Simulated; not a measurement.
**Geometry relaxation of MnH8O4 (charge +1)**

MnH8O4, charge +1, multiplicity 5, computed with UKS PBE-D4/def2-SVP.

The geometry comes from this level: GFN2-xTB.

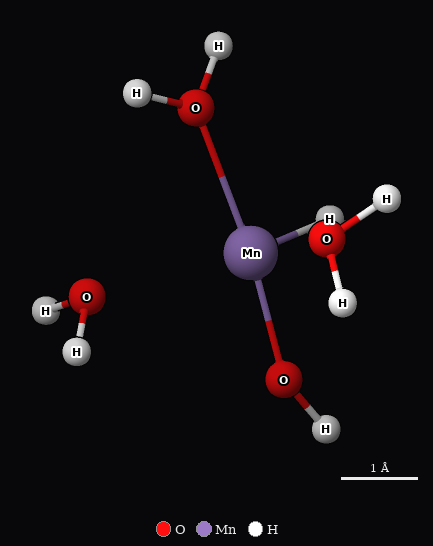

**Figure 1.** The input geometry (ball-and-stick view, seen at a tilt). Sticks mark near contacts.

The input
```yaml
crystal:
  periodic: [false, false, false]
  atoms:
    - { symbol: O, position_ang: [-0.66685, -1.4709, 1.21237] }
    - { symbol: O, position_ang: [1.6831, -1.11458, -0.45983] }
    - { symbol: O, position_ang: [-0.19874, 1.62103, 1.48002] }
    - { symbol: O, position_ang: [0.20465, 1.12081, -1.45872] }
    - { symbol: Mn, position_ang: [-0.30283, -0.04382, -0.25711] }
    - { symbol: H, position_ang: [0.03965, -1.84229, 1.76005] }
    - { symbol: H, position_ang: [-1.49283, -1.9141, 1.44907] }
    - { symbol: H, position_ang: [1.84536, -1.76882, -1.14993] }
    - { symbol: H, position_ang: [2.43295, -0.50757, -0.48116] }
    - { symbol: H, position_ang: [0.26585, 2.42426, 1.21144] }
    - { symbol: H, position_ang: [-1.03371, 1.90757, 1.8725] }
    - { symbol: H, position_ang: [-0.04608, 1.65681, -2.21907] }
    - { symbol: H, position_ang: [-1.73041, -0.04931, -0.71245] }
magnetization:
  spin_polarized: true
  initial_magnetization: 4
total_charge: 1
basis:
  gaussian: { orbitals: def2-SVP }
hamiltonian:
  xc: pbe
  dispersion: d4
relax:
  f_tol: 0.03
  max_steps: 200
```

Hardware: 4 threads of Intel Xeon @ 2.50GHz (Skylake/Cascade Lake), 189 GiB of memory available, shared host.

Run as:
```bash
dft run input.yaml --threads 4 --pin off --max-ram 10240MiB --backend cpu --events-out ev --progress --plain --runs-dir out
```

The program's output
```
The last accepted step is kept in [file] (removed where the run ends without a failure and the disk answers)
Engine: dft, x86_64-unknown-linux-gnu
Functional definition: PBE
  parameter kappa = 0.804
  parameter beta = 0.06672455060314922
  exchange = pbe_x(kappa = kappa, mu = beta*pi^2/3)
  correlation = pbe_c(beta = beta)
1463 factors; their error is unknown
mean field evaluation 1: about -39576.6734 eV, gradient 9.4e1 eV
mean field evaluation 2: about -39394.7091 eV, gradient 2.0e2 eV
mean field evaluation 4: about -39604.3368 eV, gradient 3.1e1 eV
mean field evaluation 8: about -39608.6955 eV, gradient 1.1e0 eV
mean field evaluation 16: about -39608.6628 eV, gradient 2.8e-3 eV
mean field -39608.66278834 eV, -1455.5915097555 hartree, gradient 3.6e-5 eV, S^2 6.049050; 0 other end points of the search recorded, 0 dependent functions left out
the calculation of the forces begins
reference -39608.66284670 eV, -1455.5915119002 hartree; 34, 30 occupied and 93, 97 virtual orbitals, 1463 factors
relax step   1: F+E_penalty+E_count = -39608.85548582 eV  Δ(F+E_penalty+E_count) = +0.000e0 eV  max|allowed force component| = 1.195e0 eV/Å  Δτ_max = 0.0000 Å  (35 SCF iters, accepted)
these checks for a lower state are left out or cut short: starts, cluster_reference, orbital_swaps, neighbouring_geometries, increment
1463 factors; their error is unknown
mean field -39608.85221386 eV, -1455.5984710150 hartree, gradient 2.1e-5 eV, S^2 6.051664; 0 other end points of the search recorded, 0 dependent functions left out
[... from here on the field's lines of each further geometry are left out, up to the last ...]
relax step   2: F+E_penalty+E_count = -39609.04874717 eV  Δ(F+E_penalty+E_count) = -1.933e-1 eV  max|allowed force component| = 6.218e-1 eV/Å  Δτ_max = 0.1944 Å  (41 SCF iters, accepted)
relax step   3: F+E_penalty+E_count = -39609.11302542 eV  Δ(F+E_penalty+E_count) = -6.428e-2 eV  max|allowed force component| = 7.921e-1 eV/Å  Δτ_max = 0.1947 Å  (35 SCF iters, accepted)
relax step   4: F+E_penalty+E_count = -39609.19089386 eV  Δ(F+E_penalty+E_count) = -7.787e-2 eV  max|allowed force component| = 3.971e-1 eV/Å  Δτ_max = 0.2000 Å  (37 SCF iters, accepted)
relax step   5: F+E_penalty+E_count = -39609.21709215 eV  Δ(F+E_penalty+E_count) = -2.620e-2 eV  max|allowed force component| = 4.728e-1 eV/Å  Δτ_max = 0.1671 Å  (34 SCF iters, accepted)
relax step   6: F+E_penalty+E_count = -39609.23397997 eV  Δ(F+E_penalty+E_count) = -1.689e-2 eV  max|allowed force component| = 6.505e-1 eV/Å  Δτ_max = 0.1873 Å  (35 SCF iters, accepted)
relax step   7: F+E_penalty+E_count = -39609.26386744 eV  Δ(F+E_penalty+E_count) = -2.989e-2 eV  max|allowed force component| = 1.872e-1 eV/Å  Δτ_max = 0.1999 Å  (35 SCF iters, accepted)
relax step   8: F+E_penalty+E_count = -39609.27846938 eV  Δ(F+E_penalty+E_count) = -1.460e-2 eV  max|allowed force component| = 1.701e-1 eV/Å  Δτ_max = 0.2000 Å  (35 SCF iters, accepted)
relax step   9: F+E_penalty+E_count = -39609.29098945 eV  Δ(F+E_penalty+E_count) = -1.252e-2 eV  max|allowed force component| = 2.161e-1 eV/Å  Δτ_max = 0.2000 Å  (34 SCF iters, accepted)
relax step  10: F+E_penalty+E_count = -39609.28370743 eV  Δ(F+E_penalty+E_count) = +7.282e-3 eV  max|allowed force component| = 8.429e-1 eV/Å  Δτ_max = 0.1616 Å  (33 SCF iters, rejected (line search))
relax step  11: F+E_penalty+E_count = -39609.29945345 eV  Δ(F+E_penalty+E_count) = -8.464e-3 eV  max|allowed force component| = 7.851e-2 eV/Å  Δτ_max = 0.0808 Å  (33 SCF iters, accepted)
relax step  12: F+E_penalty+E_count = -39609.30283311 eV  Δ(F+E_penalty+E_count) = -3.380e-3 eV  max|allowed force component| = 1.097e-1 eV/Å  Δτ_max = 0.1000 Å  (34 SCF iters, accepted)
relax step  13: F+E_penalty+E_count = -39609.30464908 eV  Δ(F+E_penalty+E_count) = -1.816e-3 eV  max|allowed force component| = 1.875e-2 eV/Å  Δτ_max = 0.0552 Å  (35 SCF iters, accepted)
relax step  14: F+E_penalty+E_count = -39609.30521471 eV  Δ(F+E_penalty+E_count) = -5.656e-4 eV  max|allowed force component| = 5.939e-2 eV/Å  Δτ_max = 0.0494 Å  (35 SCF iters, accepted)
relax step  15: F+E_penalty+E_count = -39609.30551390 eV  Δ(F+E_penalty+E_count) = -2.992e-4 eV  max|allowed force component| = 3.402e-2 eV/Å  Δτ_max = 0.0134 Å  (36 SCF iters, accepted)
the calculation of the forces begins
reference -39609.10255144 eV, -1455.6076707515 hartree; 34, 30 occupied and 93, 97 virtual orbitals, 1463 factors
relax step  16: F+E_penalty+E_count = -39609.30575922 eV  Δ(F+E_penalty+E_count) = -2.453e-4 eV  max|allowed force component| = 1.197e-2 eV/Å  Δτ_max = 0.0220 Å  (36 SCF iters, accepted)
```

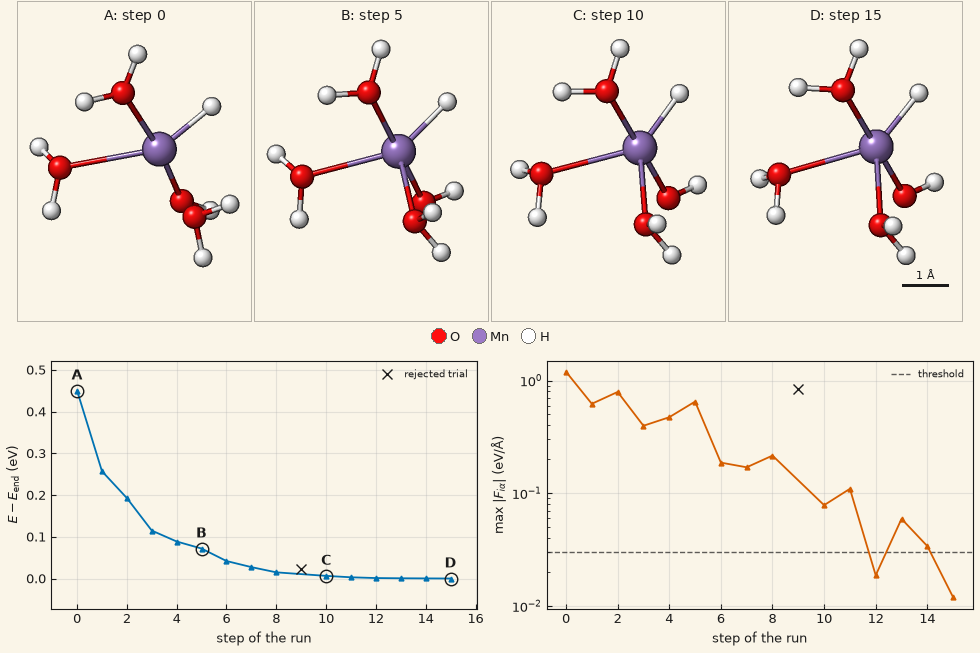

**Figure 2.** Frames of the relaxation (ball-and-stick view, seen at a tilt) above the curves, on which the letters mark them (the first geometry is step 0 here and step 1 in the log).

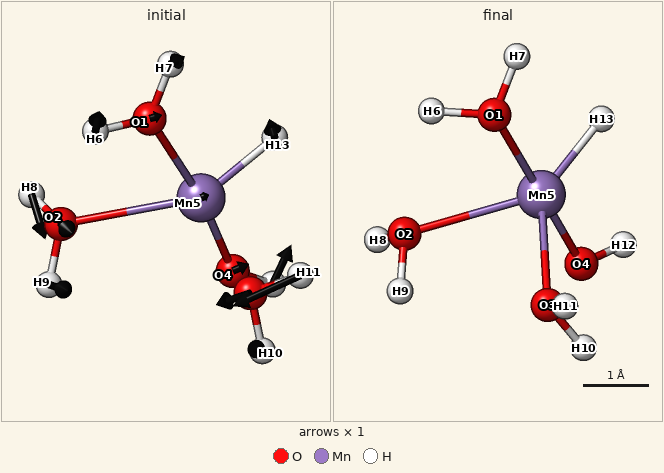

**Figure 3.** Before (left) and after (right) the relaxation, at one scale (ball-and-stick view, seen at a tilt). The black arrows give the displacements, at true length. H11 moves most after the best rigid fit: 1.15 Å. By element the largest moves are H 1.15 Å, O 0.68 Å, Mn 0.14 Å. Distances before and after: O3–Mn5 2.408 → 2.189 Å, Mn5–H13 1.498 → 1.578 Å, O2–Mn5 2.265 → 2.208 Å, O1–Mn5 2.080 → 2.057 Å. Among the angles that change: Mn5–O4–H12 146.9° → 122.0°, O2–Mn5–O4 89.9° → 98.7°, Mn5–O1–H7 129.6° → 121.0°. After 15 geometry steps the energy has fallen by 0.450 eV. The largest force component goes from 1.2 to 0.012 eV/Å. The line search rejected the trial step at point 9 (counted from 0) and went back. (Atoms are counted from 1 in the order of the input.)

```
1463 factors; their error is unknown
mean field -39609.10248660 eV, -1455.6076683686 hartree, gradient 1.5e-5 eV, S^2 6.054107; 1 other end points of the search recorded, 0 dependent functions left out
the calculation of the forces begins
reference -39609.10255144 eV, -1455.6076707515 hartree; 34, 30 occupied and 93, 97 virtual orbitals, 1463 factors
Total energy: -39609.30582406 eV, -1455.6151408825 hartree
Atom 0 at    -0.875301    -1.383535     1.178658 Å, force    -0.003030     0.001322    -0.008314 eV/Å
Atom 1 at     1.573242    -0.891280    -0.032303 Å, force    -0.002442     0.000253     0.001541 eV/Å
Atom 2 at     0.393728     1.408134     1.188460 Å, force    -0.002339     0.002830    -0.001364 eV/Å
Atom 3 at    -0.042054     1.202634    -1.503165 Å, force    -0.000192     0.004853    -0.007189 eV/Å
Atom 4 at    -0.431517     0.003116    -0.273806 Å, force    -0.011970    -0.011269     0.005846 eV/Å
Atom 5 at    -0.177834    -2.055207     1.328785 Å, force     0.006075    -0.003393     0.004464 eV/Å
Atom 6 at    -1.733311    -1.852829     1.182262 Å, force    -0.000857     0.002422    -0.001135 eV/Å
Atom 7 at     2.075872    -1.109219    -0.843782 Å, force     0.002931    -0.005357    -0.009202 eV/Å
Atom 8 at     2.134588    -0.245312     0.445754 Å, force     0.002394     0.004658     0.008018 eV/Å
Atom 9 at     0.459335     2.264154     0.713819 Å, force     0.000903    -0.001967     0.000468 eV/Å
Atom 10 at     0.070699     1.612078     2.088519 Å, force     0.000161     0.000468    -0.000176 eV/Å
Atom 11 at    -0.632115     1.377098    -2.262137 Å, force     0.000981    -0.000454     0.000882 eV/Å
Atom 12 at    -1.815223    -0.310743    -0.963884 Å, force     0.007386     0.005634     0.006162 eV/Å
Dipole moment:     0.230948    -0.286662     0.595410 e Å
```

Trajectory as extended XYZ (Å, eV, eV/Å), 8 of the 16 frames kept, from step=1 to step=16
```
13
Properties=species:S:1:pos:R:3:forces:R:3 step=1 energy=-39608.85549
O    -0.6669   -1.4709    1.2124    0.0863   0.5277  -0.5364
O     1.6831   -1.1146   -0.4598   -0.8309   0.0938   0.8990
O    -0.1987    1.6210    1.4800    0.3128  -1.1954  -0.3307
O     0.2046    1.1208   -1.4587    0.5303  -0.2824   0.6008
Mn   -0.3028   -0.0438   -0.2571    1.0783   0.3959   0.4074
H     0.0396   -1.8423    1.7600    0.3421  -0.1704   0.2068
H    -1.4928   -1.9141    1.4491   -0.4094  -0.1601   0.0658
H     1.8454   -1.7688   -1.1499    0.1030  -0.3533  -0.4802
H     2.4329   -0.5076   -0.4812    0.5039   0.3591  -0.1864
H     0.2658    2.4243    1.2114    0.1242   0.4869  -0.1968
H    -1.0337    1.9076    1.8725   -0.3986   0.2351   0.1884
H    -0.0461    1.6568   -2.2191   -0.5222   0.1143  -0.3547
H    -1.7304   -0.0493   -0.7125   -0.9198  -0.0511  -0.2829
13
Properties=species:S:1:pos:R:3:forces:R:3 step=3 energy=-39609.11302
O    -0.6791   -1.3934    1.1810   -0.0624  -0.1649   0.1347
O     1.6815   -1.0088   -0.2363    0.3886   0.1963  -0.3502
O    -0.0280    1.4897    1.3958   -0.4132   0.7921   0.0410
O     0.2214    1.1858   -1.4409    0.4217   0.3580  -0.1822
Mn   -0.2547    0.0366   -0.2207   -0.1998  -0.1195   0.0059
H     0.0275   -1.8665    1.6678   -0.0621   0.0738  -0.0530
H    -1.5206   -1.8696    1.3301    0.0847   0.0704  -0.0645
H     1.7207   -1.7721   -0.8577    0.0470   0.2109   0.1633
H     2.3922   -0.3963   -0.5640   -0.4264  -0.3786   0.1926
H     0.1553    2.3779    0.9768   -0.1839  -0.7348   0.3647
H    -0.8331    1.6317    1.9627    0.6510  -0.0422  -0.3730
H    -0.1360    1.6332   -2.2326   -0.2328  -0.2475   0.1604
H    -1.7471   -0.0291   -0.7148   -0.0125  -0.0139  -0.0398
13
Properties=species:S:1:pos:R:3:forces:R:3 step=5 energy=-39609.21709
O    -0.7882   -1.3446    1.2110   -0.2807  -0.2844   0.0208
O     1.6837   -0.9316   -0.2070    0.1253  -0.0567  -0.0820
O     0.1026    1.4620    1.3570   -0.4288   0.2372   0.3417
O     0.2066    1.2124   -1.4454   -0.1247   0.1314  -0.2445
Mn   -0.2799    0.0301   -0.2356   -0.0882   0.0002   0.0113
H    -0.0994   -1.8588    1.6810   -0.0335   0.0427  -0.0354
H    -1.6071   -1.8924    1.1986    0.3105   0.2368  -0.0158
H     1.8471   -1.6916   -0.8069   -0.0415   0.1043   0.0826
H     2.3724   -0.2794   -0.4635   -0.0761  -0.0439   0.0465
H     0.1730    2.3430    0.9236    0.0091  -0.1593   0.1076
H    -0.5461    1.5802    2.0988    0.4728  -0.0642  -0.4703
H    -0.3259    1.4756   -2.2285    0.1123  -0.1171   0.2619
H    -1.7384   -0.0856   -0.8359    0.0437  -0.0269  -0.0245
13
Properties=species:S:1:pos:R:3:forces:R:3 step=7 energy=-39609.26387
O    -0.8526   -1.3446    1.1953   -0.0426  -0.0225   0.0186
O     1.6313   -0.8958   -0.1189    0.1488  -0.0147  -0.0701
O     0.2207    1.4564    1.2995   -0.1242   0.0325   0.1846
O     0.0858    1.2468   -1.4549   -0.1108   0.0308  -0.1026
Mn   -0.3542    0.0537   -0.2357   -0.1188  -0.1130  -0.0763
H    -0.1474   -1.9015    1.5837    0.0057   0.0175  -0.0214
H    -1.6629   -1.8911    1.1453    0.0492   0.0557  -0.0116
H     1.8842   -1.5437   -0.8116   -0.0627   0.0759   0.0637
H     2.3355   -0.2135   -0.1717   -0.0636  -0.0579   0.0545
H     0.2885    2.3440    0.8897    0.0083   0.0088  -0.0018
H    -0.2467    1.5821    2.1545    0.1428  -0.0260  -0.1872
H    -0.4616    1.3999   -2.2534    0.0751  -0.0111   0.1233
H    -1.7207   -0.2739   -0.9746    0.0929   0.0241   0.0264
13
Properties=species:S:1:pos:R:3:forces:R:3 step=10 energy=-39609.28371 accepted=F
O    -0.8865   -1.3520    1.1865    0.0975  -0.0241   0.0388
O     1.5663   -0.9133   -0.0439    0.8429   0.4303  -0.0320
O     0.3547    1.4235    1.1999   -0.0427   0.0538   0.1440
O    -0.0504    1.2577   -1.4703   -0.0069   0.0006   0.0088
Mn   -0.4361    0.0310   -0.2660    0.0600  -0.0290  -0.0133
H    -0.1477   -1.9634    1.3986   -0.1025   0.0323  -0.0392
H    -1.7108   -1.8777    1.1688    0.0151  -0.0082  -0.0045
H     2.0200   -1.2584   -0.8566   -0.2402   0.2586   0.5099
H     2.2129   -0.2585    0.3563   -0.6441  -0.6699  -0.4573
H     0.3815    2.2922    0.7433    0.0188  -0.0317   0.0258
H     0.0607    1.5937    2.1202    0.0370  -0.0162  -0.1610
H    -0.6138    1.4126   -2.2527   -0.0149   0.0032  -0.0171
H    -1.7507   -0.3683   -1.0368   -0.0200   0.0003  -0.0028
13
Properties=species:S:1:pos:R:3:forces:R:3 step=12 energy=-39609.30283
O    -0.8691   -1.3579    1.1876    0.0030   0.0076  -0.0098
O     1.5725   -0.9128   -0.0333   -0.0017   0.0190  -0.0061
O     0.3602    1.4248    1.1989   -0.0059  -0.0172   0.0044
O    -0.0492    1.2458   -1.4922   -0.0297  -0.1094   0.1024
Mn   -0.4281    0.0242   -0.2717    0.0451   0.1097  -0.0994
H    -0.1458   -1.9960    1.3627   -0.0142  -0.0030  -0.0038
H    -1.7064   -1.8630    1.1703    0.0069  -0.0017   0.0053
H     2.0333   -1.2360   -0.8349    0.0005   0.0178   0.0133
H     2.1904   -0.2672    0.3700   -0.0133  -0.0129  -0.0068
H     0.4064    2.2945    0.7482    0.0072  -0.0013  -0.0085
H     0.0373    1.5952    2.1059    0.0038   0.0025  -0.0055
H    -0.6220    1.4090   -2.2670   -0.0040  -0.0157   0.0173
H    -1.7793   -0.3414   -0.9976    0.0022   0.0046  -0.0029
13
Properties=species:S:1:pos:R:3:forces:R:3 step=14 energy=-39609.30522
O    -0.8735   -1.3704    1.1843    0.0086  -0.0155  -0.0056
O     1.5716   -0.8953   -0.0329    0.0594   0.0099  -0.0275
O     0.3855    1.4100    1.1902    0.0040   0.0115   0.0131
O    -0.0550    1.2173   -1.5000    0.0119   0.0135  -0.0118
Mn   -0.4335    0.0137   -0.2724    0.0067  -0.0204   0.0020
H    -0.1683   -2.0355    1.3316   -0.0183   0.0107   0.0001
H    -1.7263   -1.8495    1.1780    0.0081   0.0002   0.0037
H     2.0680   -1.1380   -0.8430   -0.0306   0.0198   0.0543
H     2.1535   -0.2625    0.4403   -0.0385  -0.0293  -0.0314
H     0.4553    2.2708    0.7250   -0.0011  -0.0004  -0.0005
H     0.0623    1.6048    2.0922    0.0001   0.0026  -0.0008
H    -0.6406    1.3821   -2.2645   -0.0013  -0.0008   0.0011
H    -1.7988   -0.3285   -0.9818   -0.0089  -0.0018   0.0032
13
Properties=species:S:1:pos:R:3:forces:R:3 step=16 energy=-39609.30576
O    -0.8753   -1.3835    1.1787   -0.0030   0.0013  -0.0083
O     1.5732   -0.8913   -0.0323   -0.0024   0.0003   0.0015
O     0.3937    1.4081    1.1885   -0.0023   0.0028  -0.0014
O    -0.0421    1.2026   -1.5032   -0.0002   0.0049  -0.0072
Mn   -0.4315    0.0031   -0.2738   -0.0120  -0.0113   0.0058
H    -0.1778   -2.0552    1.3288    0.0061  -0.0034   0.0045
H    -1.7333   -1.8528    1.1823   -0.0009   0.0024  -0.0011
H     2.0759   -1.1092   -0.8438    0.0029  -0.0054  -0.0092
H     2.1346   -0.2453    0.4458    0.0024   0.0047   0.0080
H     0.4593    2.2642    0.7138    0.0009  -0.0020   0.0005
H     0.0707    1.6121    2.0885    0.0002   0.0005  -0.0002
H    -0.6321    1.3771   -2.2621    0.0010  -0.0005   0.0009
H    -1.8152   -0.3107   -0.9639    0.0074   0.0056   0.0062
```

Summary

```json
{"quantity": "outcome", "value": "converged"}
{"quantity": "total energy", "value": "−39609.3058 eV"}
{"quantity": "mean-field energy", "value": "−39609.1026 eV"}
{"quantity": "⟨S²⟩", "value": "6.054"}
{"quantity": "SCF solution under orbital rotations", "value": "stable"}
{"quantity": "largest force (length of the vector) at the end", "value": "0.017 eV/Å"}
{"quantity": "wall time", "value": "81 s (CPU time 4.8 min)"}
{"quantity": "peak memory", "value": "0.26 GiB"}
```
